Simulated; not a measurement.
# A series of single points on Pt$_{2}$HS$_{4}$

System: Pt$_{2}$HS$_{4}$ (slab, 14 atoms in the cell).
Method: DFT PBE+D3(BJ), scalar-relativistic, plane waves, PAW, PAW set soft_1, no spin polarisation.

The 6 runs differ only in the geometry, by a shift of atoms along one path in a fixed cell. The shift s is measured from run 4: H13 moves along the Cartesian direction (0.00, 0.00, 1.00), and H14 with it in fixed proportion.

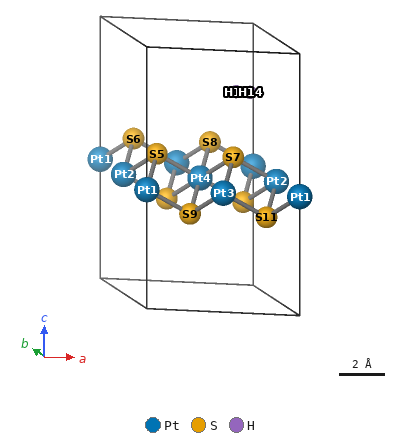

Figure 1. The structure of run 4 (ball-and-stick view of the cell of the calculation, with the vacuum cut short, seen slightly off an axis; atoms are numbered from 1 in the order of the input). An atom can appear more than once, as a periodic image.

### Input of run 4
```yaml
crystal:
  lattice:
    - [7.0826088352, 0.0, 0.0]
    - [-3.5413044176, 6.1337191764, 0.0]
    - [0.0, 0.0, 20.4838788096]
  atoms:
    - { symbol: Pt, position: [0.0, 0.0, 0.2559056053] }
    - { symbol: Pt, position: [0.0, 0.5, 0.2559056053] }
    - { symbol: Pt, position: [0.5, 0.0, 0.2559056053] }
    - { symbol: Pt, position: [0.5, 0.5, 0.2559056053] }
    - { symbol: S, position: [0.1666666667, 0.3333333333, 0.3165356947] }
    - { symbol: S, position: [0.1666666667, 0.8333333333, 0.3165356947] }
    - { symbol: S, position: [0.6666666667, 0.3333333333, 0.3165356947] }
    - { symbol: S, position: [0.6666666667, 0.8333333333, 0.3165356947] }
    - { symbol: S, position: [0.3333333333, 0.1666666667, 0.1952755158] }
    - { symbol: S, position: [0.3333333333, 0.6666666667, 0.1952755158] }
    - { symbol: S, position: [0.8333333333, 0.1666666667, 0.1952755158] }
    - { symbol: S, position: [0.8333333333, 0.6666666667, 0.1952755158] }
    - { symbol: H, position: [0.787446287, 0.6666666667, 0.44346478] }
    - { symbol: H, position: [0.8792203797, 0.6666666667, 0.44346478] }
basis:
  ecutwfc: 420
kpoints:
  mp_grid: { grid: [6, 6, 1] }
hamiltonian:
  xc: pbe
  pseudopotentials: { kind: paw, paw: { folder: soft_1 } }
  dispersion: d3bj
scf:
  occupations: { method: gaussian, width: 0.05 }
output:
  forces: true
  eigenvalues: true
efield:
  axis: 3
  dipole_correction: true
  ramp_width: 0.04
```

Command:
```bash
dft run input.yaml --threads 2 --pin off --max-ram 6144MiB --backend cpu --events-out ev --progress --plain --runs-dir out
```

Run 2 differs from it as follows:
```diff
-    - { symbol: H, position: [0.787446287, 0.6666666667, 0.44346478] }
-    - { symbol: H, position: [0.8792203797, 0.6666666667, 0.44346478] }
+    - { symbol: H, position: [0.787446287, 0.6666666667, 0.4009923553] }
+    - { symbol: H, position: [0.8792203797, 0.6666666667, 0.4009923553] }
```

### Results, with one run withheld

```csv
run,shift s of H13 (Å),"free energy per atom, from the lowest run given (meV)",gap on the mesh (eV),force along the path (eV/Å)
1,−1.1900,28.64,1.67,0.748
2,−0.8700,?,?,?
3,−0.5500,6.10,1.75,0.270
4,0.0000,0.41,1.79,0.050
5,0.4000,0.00,1.81,−0.011
6,1.0000,1.08,1.82,−0.030
```

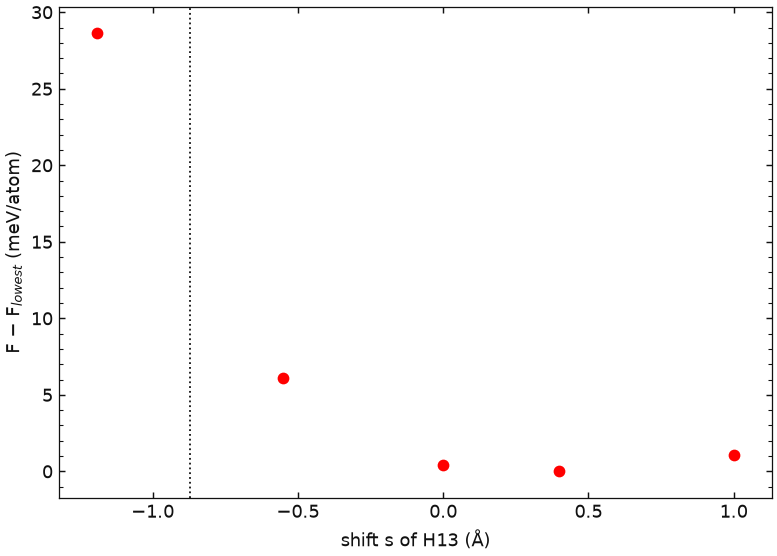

Figure 2. Free energy per atom of the runs given; the dotted line marks run 2.

Estimate the energy of run 2 from the others.

A cubic polynomial in the coordinate, fitted to the 5 runs given, misses them by at most 0.16 meV per atom. With x = s + 0.0680, it reads F = 0.52854 − 4.8941 x + 11.342 x² − 5.8941 x³ (meV per atom). At run 2 it gives 14.79 meV per atom, and the run itself gives 14.62. The slope of the fit gives a force −dF/ds of 0.482 eV/Å along the path (summed over the atoms that move), and the printed forces give 0.485 eV/Å. The fit has its minimum at s = 0.2065 Å. The gap on the mesh goes, without turning, from 1.67 eV in run 1 to 1.82 eV in run 6; run 2 has 1.71 eV. These are gaps of this functional on this mesh, which can miss the band edges; they aren't the measured gap.

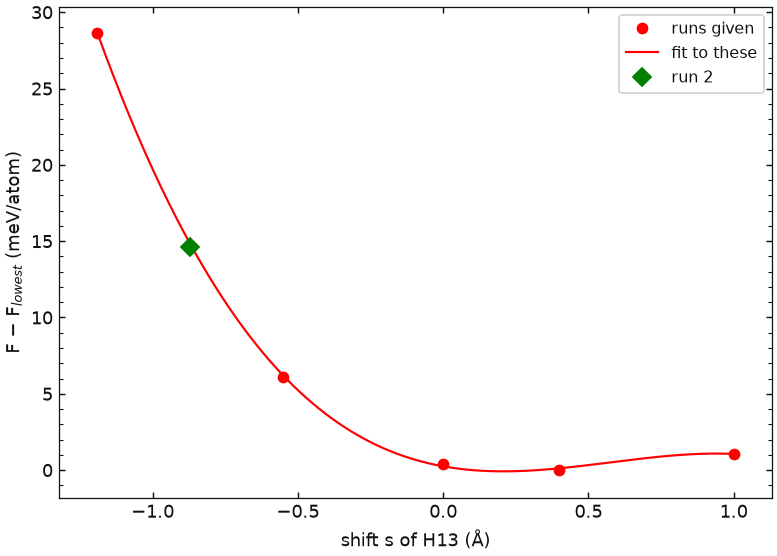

Figure 3. The fit and the withheld run.

### Output, shortened to warnings, some set-up lines, iterations and results (run 2)
```
Basis set: ecut = 420 eV, 17463 PW (Γ), exchange–correlation on 96×96×288 points (8 copies of the dense FFT grid, shifted against one another)
Symmetry: 2 space group operations
k-points: 13 of 36 (time reversal used)
[...]
SCF iter   1: F=—  HF=-57360.732672 eV  |F-HF|=—  |Δ(HF+E_count)|=         —  Δρ=5.48e-2  dr2=3.15e1  ethr=3.10e-3  p=0.000 e·Å  D=3.23e-6 V/Å  ΔV_dip=-0.00 eV  …
SCF iter   2: F=—  HF=-57356.957765 eV  |F-HF|=—  |Δ(HF+E_count)|=    3.77e0  Δρ=2.91e-2  dr2=1.25e1  ethr=3.10e-3  p=-0.020 e·Å  D=-4.11e-3 V/Å  ΔV_dip=0.08 eV  …
SCF iter   3: F=—  HF=-57354.609502 eV  |F-HF|=—  |Δ(HF+E_count)|=    2.35e0  Δρ=1.23e-2  dr2=6.50e-1  ethr=3.10e-3  p=0.002 e·Å  D=4.97e-4 V/Å  ΔV_dip=-0.01 eV  …
SCF iter   4: F=—  HF=-57354.474927 eV  |F-HF|=—  |Δ(HF+E_count)|=   1.35e-1  Δρ=2.53e-3  dr2=3.12e-1  ethr=5.33e-4  p=-0.035 e·Å  D=-7.11e-3 V/Å  ΔV_dip=0.15 eV  …
SCF iter   5: F=—  HF=-57354.443683 eV  |F-HF|=—  |Δ(HF+E_count)|=   3.12e-2  Δρ=1.22e-3  dr2=1.88e-2  ethr=2.55e-4  p=0.032 e·Å  D=6.48e-3 V/Å  ΔV_dip=-0.13 eV  …
SCF iter   6: F=—  HF=-57354.443655 eV  |F-HF|=—  |Δ(HF+E_count)|=   2.79e-5  Δρ=3.55e-4  dr2=1.72e-3  ethr=1.54e-5  p=0.032 e·Å  D=6.43e-3 V/Å  ΔV_dip=-0.13 eV  …
SCF iter   7: F=—  HF=-57354.443914 eV  |F-HF|=—  |Δ(HF+E_count)|=   2.59e-4  Δρ=1.35e-4  dr2=3.84e-4  ethr=1.41e-6  p=0.033 e·Å  D=6.76e-3 V/Å  ΔV_dip=-0.14 eV  …
SCF iter   8: F=—  HF=-57354.443921 eV  |F-HF|=—  |Δ(HF+E_count)|=   7.43e-6  Δρ=8.34e-5  dr2=1.48e-4  ethr=3.15e-7  p=0.034 e·Å  D=6.90e-3 V/Å  ΔV_dip=-0.14 eV  …
SCF iter   9: F=—  HF=-57354.443914 eV  |F-HF|=—  |Δ(HF+E_count)|=   7.83e-6  Δρ=2.26e-5  dr2=3.89e-6  ethr=1.21e-7  p=0.035 e·Å  D=7.04e-3 V/Å  ΔV_dip=-0.14 eV  …
SCF iter  10: F=—  HF=-57354.444285 eV  |F-HF|=—  |Δ(HF+E_count)|=   3.71e-4  Δρ=1.12e-5  dr2=1.69e-6  ethr=3.19e-9  p=0.035 e·Å  D=7.09e-3 V/Å  ΔV_dip=-0.15 eV  …
SCF iter  11: F=—  HF=-57354.444285 eV  |F-HF|=—  |Δ(HF+E_count)|=   1.61e-7  Δρ=5.96e-6  dr2=5.08e-7  ethr=1.39e-9  p=0.035 e·Å  D=7.10e-3 V/Å  ΔV_dip=-0.15 eV  …
SCF iter  12: F=-57354.444285 eV  HF=-57354.444285 eV  |F-HF|=1.96e-8  |Δ(HF+E_count)|=  1.38e-10  Δρ=1.91e-6  dr2=4.79e-8  ethr=8.20e-11  p=0.035 e·Å  D=7.10e-3 V/Å  …
SCF 1 converged in 12 iterations: F = -57354.444285 eV  dr2 = 4.79e-8
SCF converged after 12 iterations
Free energy (F): -57354.444285 eV
Harris-Foulkes:  -57354.444285 eV  (|F-HF|=1.96e-8)
Internal energy: -57354.444285 eV  (E = F + TS)
E sigma→0 (E₀):  -57354.444285 eV
Fermi energy:    -1.259690 eV
Dipole field:    D = 0.007114 V/Å  (p = 0.034983 e·Å, saw-weighted, corrected)
Work function:   Φ+ = 5.2746 eV   Φ− = 5.4203 eV
Levels:          The Fermi level and band energies are counted from a zero that moves with the ramp; work functions are not
--- Per-component energies (eV) ---
  E_band       = -2747.788449
  E_kinetic    = 3251.724585
  E_local      = -83183.611732  (includes V_loc(G=0)·N_el)
  E_nonlocal   = 1088.967218
  E_hartree    = 39604.443791
  E_xc         = -1655.943114
  E_vxc        = -1766.884542  (∫ρ·V_xc dr)
  E_paw        = -42803.139732  (= ΣΔE_a)
  E_vpaw       = -1347.580317  (= ΣTr[D̂ρ^β])
  E_aug_tail   = 0.001817  (compensation charges beyond the density's cutoff)
  E_efield     = 0.000124  (sawtooth field / dipole correction)
  E_vefield    = 0.708673  (∫n·V_field dr)
  E_ewald      = 26346.559304
  E_disp       = -3.446548  (pairwise vdW)
  E_smearing   = -0.000000  (= −TS)
  E_closure    = 0.000000  (closes the sum)
  Σ components = -57354.444285   (vs F -57354.444285, Δ=0.00e0)
--- Forces (eV/Å), atoms counted from 1 ---
  atom   1  Pt    -0.00000000    -0.05250348     0.09192037
  atom   2  Pt    -0.04166454     0.01891880     0.06770121
  atom   3  Pt     0.00000000     0.01129470    -0.02258498
  atom   4  Pt     0.04166454     0.01891880     0.06770121
  atom   5  S     -0.00000000     0.00132598    -0.00210007
  atom   6  S      0.30332960     0.17626943    -0.21119637
  atom   7  S     -0.00000000    -0.35997272    -0.19423251
  atom   8  S     -0.30332960     0.17626943    -0.21119637
  atom   9  S     -0.03998957     0.02422987    -0.02019195
  atom  10  S      0.00000000    -0.05320719    -0.03050924
  atom  11  S      0.03998957     0.02422987    -0.02019195
  atom  12  S      0.00000000    -0.00089792    -0.00013578
  atom  13  H     -4.82272438     0.00756462     0.24253244
  atom  14  H      4.82272438     0.00756462     0.24253244
  max |Σ_I F_I| component: 4.84e-5 eV/Å
```

Notes: Spin–orbit coupling is left out, which matters for Pt.

Timing: 6 timed runs behind this (PBE+D3(BJ) single point; inputs of 14 atoms) took 40 to 46 s of wall time each (median 43 s), on 2 threads of Intel Xeon Platinum 8488C (Sapphire Rapids). The hosts were shared with other jobs. The program was a development build.
